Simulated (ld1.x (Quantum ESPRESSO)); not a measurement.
# An RRKJ potential for lanthanum, from input to tests, part 2 of 2

Aim: build the potential from the settings below, then test how well it stands in for the atom: other configurations, scattering, ghost states and the plane-wave cutoff that it needs.

ld1.x (Quantum ESPRESSO) 7.5; PBE, scalar-relativistic. Earlier steps stand in the parts before.

## Step 3: Configuration tests

The input, La.test.in:

```
 &input
   title='La', zed=57., rel=1, dft='PBE', iswitch=2,
   config='[Xe] 4f0 5d1 6s2 6p0'
 /
 &test
   file_pseudo='La.UPF', nconf=8,
   configts(1)='4d10 4f0 5s2 5p6 5d1 6s2 6p0',
   configts(2)='4d10 4f0 5s2 5p6 5d1 6s1 6p0',
   configts(3)='4d10 4f0 5s2 5p6 5d1 6s0 6p0',
   configts(4)='4d10 4f0 5s2 5p6 5d0 6s0 6p0',
   configts(5)='4d10 4f0 5s2 5p6 5d1.5 6s1.5 6p0',
   configts(6)='4d10 4f0 5s2 5p6 5d0 6s2 6p1',
   configts(7)='4d10 4f0 5s2 5p6 5d1 6s1 6p1',
   configts(8)='4d10 4f0 5s2 5p5 5d1 6s2 6p0'
 /
```

Started as:

```bash
$ ld1.x < La.test.in > La.test.out
```

La.test.out, the pseudopotential blocks, each with the warnings that came before it:

```text
     Warning: n=3, l=1 expected 1 nodes, found 0
     ---------------------- Testing the pseudopotential ----------------------

     La
     scalar relativistic calculation

     atomic number is 57.00   valence charge is 21.00
     dft =PBE   lsd =0 sic =0 latt =0  beta=0.20 tr2=1.0E-14
     mesh =1253 r(mesh) = 100.17801 xmin = -7.00 dx = 0.01250

     n l     nl             e AE (Ry)        e PS (Ry)    De AE-PS (Ry)
     3 2     4D   1(10.00)       -7.63273       -7.63273       -0.00000
     4 3     4F   1( 0.00)       -0.31936       -0.31936        0.00000
     1 0     5S   1( 2.00)       -2.86085       -2.86085       -0.00000
     2 1     5P   1( 6.00)       -1.64638       -1.64639        0.00001
     4 2     5D   1( 1.00)       -0.22713       -0.12186       -0.10526  !
     2 0     6S   1( 2.00)       -0.27043       -0.29672        0.02629  !
     3 1     6P   1( 0.00)       -0.09935       -0.09935        0.00000

     eps = 9.0E-15  iter = 23

     Etot =  -16986.577802 Ry,   -8493.288901 Ha, -231114.164785 eV
     Etotps =  -368.152567 Ry,    -184.076284 Ha,   -5008.970849 eV

     Ekin =     204.922693 Ry,     102.461346 Ha,    2788.115272 eV
     Encl =    -574.034627 Ry,    -287.017313 Ha,   -7810.138971 eV
     Ehrt =     284.449831 Ry,     142.224916 Ha,    3870.137113 eV
     Ecxc =     -29.563510 Ry,     -14.781755 Ha,    -402.232043 eV
     Epseu=    -253.926955 Ry,    -126.963477 Ha,   -3454.852220 eV

     ---------------------- End of pseudopotential test ----------------------

     ---------------------- Testing the pseudopotential ----------------------

     La
     scalar relativistic calculation

     atomic number is 57.00   valence charge is 21.00
     dft =PBE   lsd =0 sic =0 latt =0  beta=0.20 tr2=1.0E-14
     mesh =1253 r(mesh) = 100.17801 xmin = -7.00 dx = 0.01250

     n l     nl             e AE (Ry)        e PS (Ry)    De AE-PS (Ry)
     3 2     4D   1(10.00)       -8.06279       -8.08079        0.01800  !
     4 3     4F   1( 0.00)       -0.74720       -0.75622        0.00902  !
     1 0     5S   1( 2.00)       -3.28849       -3.29529        0.00679  !
     2 1     5P   1( 6.00)       -2.07272       -2.07571        0.00299
     4 2     5D   1( 1.00)       -0.62537       -0.49677       -0.12861  !
     2 0     6S   1( 1.00)       -0.61322       -0.65027        0.03705  !
     3 1     6P   1( 0.00)       -0.39689       -0.39689        0.00000

     eps = 8.3E-15  iter = 18

     Etot =  -16986.139335 Ry,   -8493.069668 Ha, -231108.199143 eV
     Etotps =  -367.683480 Ry,    -183.841740 Ha,   -5002.588598 eV
     dEtot_ae =       0.438467 Ry
     dEtot_ps =       0.469087 Ry,   Delta E=      -0.030620 Ry

     Ekin =     205.043968 Ry,     102.521984 Ha,    2789.765312 eV
     Encl =    -564.891680 Ry,    -282.445840 Ha,   -7685.742840 eV
     Ehrt =     275.526169 Ry,     137.763084 Ha,    3748.724501 eV
     Ecxc =     -29.256167 Ry,     -14.628084 Ha,    -398.050435 eV
     Epseu=    -254.105771 Ry,    -127.052885 Ha,   -3457.285135 eV

     ---------------------- End of pseudopotential test ----------------------

     Warning: n=3, l=2 expected 0 nodes, found 1
     ---------------------- Testing the pseudopotential ----------------------

     La
     scalar relativistic calculation

     atomic number is 57.00   valence charge is 21.00
     dft =PBE   lsd =0 sic =0 latt =0  beta=0.20 tr2=1.0E-14
     mesh =1253 r(mesh) = 100.17801 xmin = -7.00 dx = 0.01250

     n l     nl             e AE (Ry)        e PS (Ry)    De AE-PS (Ry)
     3 2     4D   1(10.00)       -8.56757       -8.63074        0.06317  !
     4 3     4F   1( 0.00)       -1.24715       -1.28541        0.03827  !
     1 0     5S   1( 2.00)       -3.78679       -3.81902        0.03223  !
     2 1     5P   1( 6.00)       -2.56638       -2.58778        0.02140  !
     4 2     5D   1( 1.00)       -1.08028       -0.93645       -0.14383  !
     2 0     6S   1( 0.00)       -0.99383       -1.05447        0.06064  !
     3 1     6P   1( 0.00)       -0.73101       -0.73101        0.00000

     eps = 5.2E-15  iter = 20

     Etot =  -16985.339045 Ry,   -8492.669523 Ha, -231097.310637 eV
     Etotps =  -366.835623 Ry,    -183.417811 Ha,   -4991.052912 eV
     dEtot_ae =       1.238757 Ry
     dEtot_ps =       1.316944 Ry,   Delta E=      -0.078187 Ry

     Ekin =     205.079514 Ry,     102.539757 Ha,    2790.248940 eV
     Encl =    -553.826183 Ry,    -276.913091 Ha,   -7535.189088 eV
     Ehrt =     265.158390 Ry,     132.579195 Ha,    3607.663684 eV
     Ecxc =     -28.891964 Ry,     -14.445982 Ha,    -393.095192 eV
     Epseu=    -254.355381 Ry,    -127.177690 Ha,   -3460.681255 eV

     ---------------------- End of pseudopotential test ----------------------

     ---------------------- Testing the pseudopotential ----------------------

     La
     scalar relativistic calculation

     atomic number is 57.00   valence charge is 21.00
     dft =PBE   lsd =0 sic =0 latt =0  beta=0.20 tr2=1.0E-14
     mesh =1253 r(mesh) = 100.17801 xmin = -7.00 dx = 0.01250

     n l     nl             e AE (Ry)        e PS (Ry)    De AE-PS (Ry)
     3 2     4D   1(10.00)       -9.34484       -9.31115       -0.03369  !
     4 3     4F   1( 0.00)       -2.00708       -1.95918       -0.04790  !
     1 0     5S   1( 2.00)       -4.53228       -4.48928       -0.04300  !
     2 1     5P   1( 6.00)       -3.28855       -3.24322       -0.04533  !
     4 2     5D   1( 0.00)       -1.71652       -1.48727       -0.22925  !
     2 0     6S   1( 0.00)       -1.49344       -1.54775        0.05431  !
     3 1     6P   1( 0.00)       -1.16590       -0.34977       -0.81613  !

     eps = 6.5E-15  iter = 22

     Etot =  -16983.946252 Ry,   -8491.973126 Ha, -231078.360722 eV
     Etotps =  -365.628066 Ry,    -182.814033 Ha,   -4974.623264 eV
     dEtot_ae =       2.631550 Ry
     dEtot_ps =       2.524501 Ry,   Delta E=       0.107049 Ry

     Ekin =     203.555518 Ry,     101.777759 Ha,    2769.513915 eV
     Encl =    -539.539807 Ry,    -269.769904 Ha,   -7340.813045 eV
     Ehrt =     252.662492 Ry,     126.331246 Ha,    3437.648331 eV
     Ecxc =     -28.393404 Ry,     -14.196702 Ha,    -386.311937 eV
     Epseu=    -253.912865 Ry,    -126.956433 Ha,   -3454.660528 eV

     ---------------------- End of pseudopotential test ----------------------

     ---------------------- Testing the pseudopotential ----------------------

     La
     scalar relativistic calculation

     atomic number is 57.00   valence charge is 21.00
     dft =PBE   lsd =0 sic =0 latt =0  beta=0.20 tr2=1.0E-14
     mesh =1253 r(mesh) = 100.17801 xmin = -7.00 dx = 0.01250

     n l     nl             e AE (Ry)        e PS (Ry)    De AE-PS (Ry)
     3 2     4D   1(10.00)       -7.56780       -7.63098        0.06318  !
     4 3     4F   1( 0.00)       -0.25713       -0.31065        0.05352  !
     1 0     5S   1( 2.00)       -2.79927       -2.84967        0.05040  !
     2 1     5P   1( 6.00)       -1.58975       -1.63382        0.04407  !
     4 2     5D   1( 1.50)       -0.19045       -0.11541       -0.07505  !
     2 0     6S   1( 1.50)       -0.24929       -0.29169        0.04240  !
     3 1     6P   1( 0.00)       -0.08767       -0.08767        0.00000

     eps = 2.9E-15  iter = 17

     Etot =  -16986.552270 Ry,   -8493.276135 Ha, -231113.817399 eV
     Etotps =  -368.064767 Ry,    -184.032384 Ha,   -5007.776275 eV
     dEtot_ae =       0.025532 Ry
     dEtot_ps =       0.087800 Ry,   Delta E=      -0.062267 Ry

     Ekin =     205.306248 Ry,     102.653124 Ha,    2793.333801 eV
     Encl =    -574.264809 Ry,    -287.132404 Ha,   -7813.270756 eV
     Ehrt =     284.582211 Ry,     142.291105 Ha,    3871.938228 eV
     Ecxc =     -29.566628 Ry,     -14.783314 Ha,    -402.274465 eV
     Epseu=    -254.121789 Ry,    -127.060895 Ha,   -3457.503083 eV

     ---------------------- End of pseudopotential test ----------------------

     BEWARE! Errors in PS-KS equations
     Warning: n=1, l=0 expected 0 nodes, found 1
     ---------------------- Testing the pseudopotential ----------------------

     La
     scalar relativistic calculation

     atomic number is 57.00   valence charge is 21.00
     dft =PBE   lsd =0 sic =0 latt =0  beta=0.20 tr2=1.0E-14
     mesh =1253 r(mesh) = 100.17801 xmin = -7.00 dx = 0.01250

     n l     nl             e AE (Ry)        e PS (Ry)    De AE-PS (Ry)
     3 2     4D   1(10.00)       -7.86353       -8.11082        0.24730  !
     4 3     4F   1( 0.00)       -0.54151       -0.70396        0.16245  !
     1 0     5S   1( 2.00)       -3.07913       -3.34876        0.26963  !
     2 1     5P   1( 6.00)       -1.85062       -2.13184        0.28122  !
     4 2     5D   1( 0.00)       -0.37213       -0.48377        0.11164  !
     2 0     6S   1( 2.00)       -0.35825       -0.68163        0.32339  !
     3 1     6P   1( 1.00)       -0.15958       -0.15958        0.00000

     eps = 5.0E-15  iter = 35

     Etot =  -16986.408265 Ry,   -8493.204133 Ha, -231111.858121 eV
     Etotps =  -367.993111 Ry,    -183.996555 Ha,   -5006.801337 eV
     dEtot_ae =       0.169537 Ry
     dEtot_ps =       0.159456 Ry,   Delta E=       0.010080 Ry

     Ekin =     203.834422 Ry,     101.917211 Ha,    2773.308595 eV
     Encl =    -563.753895 Ry,    -281.876948 Ha,   -7670.262498 eV
     Ehrt =     274.704319 Ry,     137.352159 Ha,    3737.542658 eV
     Ecxc =     -29.213627 Ry,     -14.606813 Ha,    -397.471643 eV
     Epseu=    -253.564329 Ry,    -126.782165 Ha,   -3449.918449 eV

     ---------------------- End of pseudopotential test ----------------------

     BEWARE! Errors in PS-KS equations
     Warning: n=4, l=3 expected 0 nodes, found 1
     ---------------------- Testing the pseudopotential ----------------------

     La
     scalar relativistic calculation

     atomic number is 57.00   valence charge is 21.00
     dft =PBE   lsd =0 sic =0 latt =0  beta=0.20 tr2=1.0E-14
     mesh =1253 r(mesh) = 100.17801 xmin = -7.00 dx = 0.01250

     n l     nl             e AE (Ry)        e PS (Ry)    De AE-PS (Ry)
     3 2     4D   1(10.00)       -7.71499       -8.38117        0.66618  !
     4 3     4F   1( 0.00)       -0.40037       -0.40037        0.00000
     1 0     5S   1( 2.00)       -2.94238       -3.59786        0.65549  !
     2 1     5P   1( 6.00)       -1.72656       -2.37139        0.64482  !
     4 2     5D   1( 1.00)       -0.29108       -0.25007       -0.04101  !
     2 0     6S   1( 1.00)       -0.31471       -0.82818        0.51347  !
     3 1     6P   1( 1.00)       -0.13640       -0.13640        0.00000

     eps = 4.0E-15  iter = 27

     Etot =  -16986.403075 Ry,   -8493.201538 Ha, -231111.787503 eV
     Etotps =  -367.419465 Ry,    -183.709732 Ha,   -4998.996488 eV
     dEtot_ae =       0.174727 Ry
     dEtot_ps =       0.733102 Ry,   Delta E=      -0.558375 Ry

     Ekin =     204.061642 Ry,     102.030821 Ha,    2776.400085 eV
     Encl =    -558.459668 Ry,    -279.229834 Ha,   -7598.230865 eV
     Ehrt =     269.724198 Ry,     134.862099 Ha,    3669.784663 eV
     Ecxc =     -28.979055 Ry,     -14.489527 Ha,    -394.280129 eV
     Epseu=    -253.766582 Ry,    -126.883291 Ha,   -3452.670242 eV

     ---------------------- End of pseudopotential test ----------------------

     ---------------------- Testing the pseudopotential ----------------------

     La
     scalar relativistic calculation

     atomic number is 57.00   valence charge is 21.00
     dft =PBE   lsd =0 sic =0 latt =0  beta=0.20 tr2=1.0E-14
     mesh =1253 r(mesh) = 100.17801 xmin = -7.00 dx = 0.01250

     n l     nl             e AE (Ry)        e PS (Ry)    De AE-PS (Ry)
     3 2     4D   1(10.00)       -8.43905       -8.36382       -0.07523  !
     4 3     4F   1( 0.00)       -1.08828       -1.03290       -0.05538  !
     1 0     5S   1( 2.00)       -3.58779       -3.54742       -0.04037  !
     2 1     5P   1( 5.00)       -2.33905       -2.30055       -0.03850  !
     4 2     5D   1( 1.00)       -0.80178       -0.61167       -0.19011  !
     2 0     6S   1( 2.00)       -0.70962       -0.74051        0.03088  !
     3 1     6P   1( 0.00)       -0.46123       -0.46123        0.00000

     eps = 3.3E-15  iter = 26

     Etot =  -16984.595436 Ry,   -8492.297718 Ha, -231087.193318 eV
     Etotps =  -366.189639 Ry,    -183.094819 Ha,   -4982.263847 eV
     dEtot_ae =       1.982366 Ry
     dEtot_ps =       1.962928 Ry,   Delta E=       0.019438 Ry

     Ekin =     204.631489 Ry,     102.315744 Ha,    2784.153242 eV
     Encl =    -558.340085 Ry,    -279.170043 Ha,   -7596.603856 eV
     Ehrt =     270.596801 Ry,     135.298400 Ha,    3681.657029 eV
     Ecxc =     -28.913152 Ry,     -14.456576 Ha,    -393.383476 eV
     Epseu=    -254.164691 Ry,    -127.082345 Ha,   -3458.086786 eV

     ---------------------- End of pseudopotential test ----------------------
```

2 tests gave no usable energy difference (4d10 4f0 5s2 5p6 5d0 6s2 6p1; 4d10 4f0 5s2 5p6 5d1 6s1 6p1).

Energies count from the reference configuration 4d10 4f0 5s2 5p6 5d1 6s2 6p0; the error is all-electron less pseudo. A star marks tests that logged a warning.

```tsv
valence configuration	charge	ΔE all-electron (eV)	error AE − PS (meV)
4d10 4f0 5s2 5p6 5d1 6s1 6p0	+1	5.966	-417
4d10 4f0 5s2 5p6 5d1 6s0 6p0 *	+2	16.854	-1064
4d10 4f0 5s2 5p6 5d0 6s0 6p0	+3	35.804	+1456
4d10 4f0 5s2 5p6 5d1.5 6s1.5 6p0	0	0.347	-847
4d10 4f0 5s2 5p5 5d1 6s2 6p0	+1	26.971	+264
```

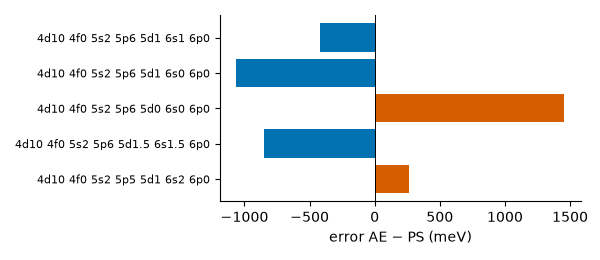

Error of the potential in each test configuration.

## Step 4: Does it scatter like the atom?

Taken from the files of the generation run. The phase is arctan(r·u′/u) with u = r·R, unwrapped, with energies in Ry. A pole is an energy at which the radial function vanishes at the test radius. The pseudo phase is shifted by a multiple of π to meet the all-electron one at the reference energy. Levels narrower than the energy grid can be missing from the poles. The last column is the largest difference on the grid between −1 and +1 Ry.

```tsv
channel	radius (bohr)	reference (Ry)	poles AE	poles PS	window around the reference with phases within 0.05 rad (Ry)	largest difference near zero (rad)
s	2.86	-2.86	-2.70, 3.68	-2.70, 2.06	below -0.6	0.775
p	2.86	-1.65	-1.30	-1.30, 4.69	below 1.2	0.018
d	2.86	-7.63	-7.62, 0.86	-7.62, 1.53	below -1.0	0.785
f	2.86	-0.32	-0.23, 3.67	-0.23, 4.31	below 0.9	0.032
```

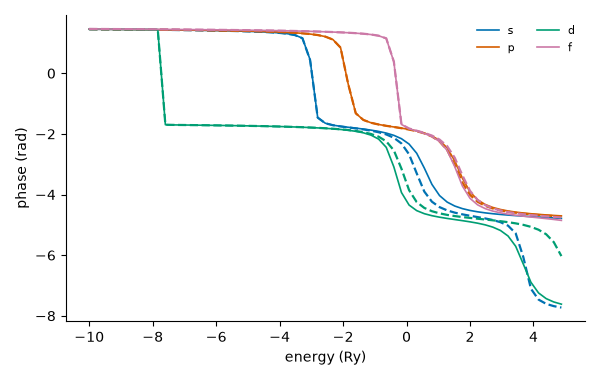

All-electron (solid) and pseudo (dashed) phases against energy.

## Step 5: Plane-wave convergence, by spherical Bessel functions

This step uses the generator's waves and projectors in a separate script. Basis: spherical Bessel functions vanishing at 20 bohr, q² up to the cutoff; potential fixed at the reference.

All-electron valence levels (Ry): 5s -2.8609, 6s -0.2704, 4d -7.6327, 5d -0.2271, 4f -0.3194, 5p -1.6464, 6p -0.0993. The lowest levels of each channel (Ry) by cutoff; the last column sums, over occupied levels, occupation times the distance from the level at 400 Ry. A positive value at high cutoff is not a bound level.

```tsv
cutoff (Ry)	s #1	s #2	d #1	d #2	f #1	p #1	p #2	Σ f·Δε (mRy)
8	-2.8350	-0.2929	-0.4866	0.0284	0.0887	-1.5695	-0.0942	72134.3
25	-2.8608	-0.2964	-1.5123	0.0002	0.0886	-1.6424	-0.0996	61352.5
50	-2.8609	-0.2967	-5.5921	-0.0964	-0.1199	-1.6458	-0.0999	20437.4
100	-2.8609	-0.2967	-7.5838	-0.1212	-0.3192	-1.6464	-0.1000	491.4
140	-2.8609	-0.2967	-7.6320	-0.1218	-0.3194	-1.6464	-0.1000	8.5
180	-2.8609	-0.2967	-7.6324	-0.1219	-0.3194	-1.6464	-0.1000	4.9
300	-2.8609	-0.2967	-7.6329	-0.1219	-0.3194	-1.6464	-0.1000	0.4
400	-2.8609	-0.2967	-7.6329	-0.1219	-0.3194	-1.6464	-0.1000	0.0
```

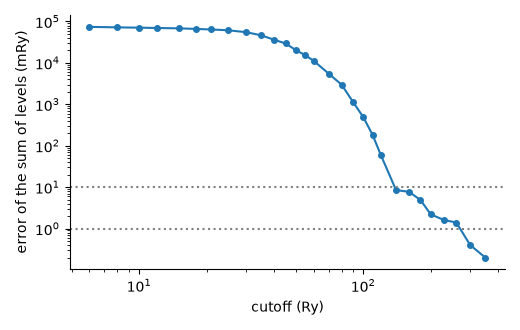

Occupation-weighted error of the valence levels against the cutoff; the dotted lines mark 10 and 1 mRy.

The sum stays within 10 mRy from 140 Ry and within 1 mRy from 300 Ry. The sum leaves out empty levels, which can need more. Ghost test: no level below the all-electron spectrum of its channel (s, d, f, p tested).

## Step 6: Outcome

This closing draws on all 2 parts.

```
                                                quantity                                                           value
               cutoffs for 10 and 1 mRy, occupied levels                                               140 Ry and 300 Ry
                                            bound ghosts                                                      none found
                       largest miss of a reference level                                                   1432 meV (5d)
                            largest test error (AE − PS)  +1456 meV, for 4d10 4f0 5s2 5p6 5d0 6s0 6p0 (2 tests unsolved)
largest phase difference near zero energy, channels read                                                       0.785 rad
```

**Reading.** Already in the reference configuration the 5d level is off by 1432 meV; it has no partial wave or projector of its own. By total energies transferability is poor: the largest error is 1456 meV on 35.8 eV, for 4d10 4f0 5s2 5p6 5d0 6s0 6p0. Of the tests 2 gave no usable energy difference, which is a warning in itself. The potential is very hard: the looser tolerance needs 140 Ry. The slowest occupied level is 4d: taken alone it needs 140 Ry to come within 1 mRy, against 100 Ry for 5d. It is free of bound ghosts as far as tested. Near zero energy the largest phase difference among the channels read is 0.79 rad, in the d channel.

Time and hardware: the run behind this took 2.1 s (wall time) on one thread of Arm Neoverse V1. The machine was shared with other jobs.
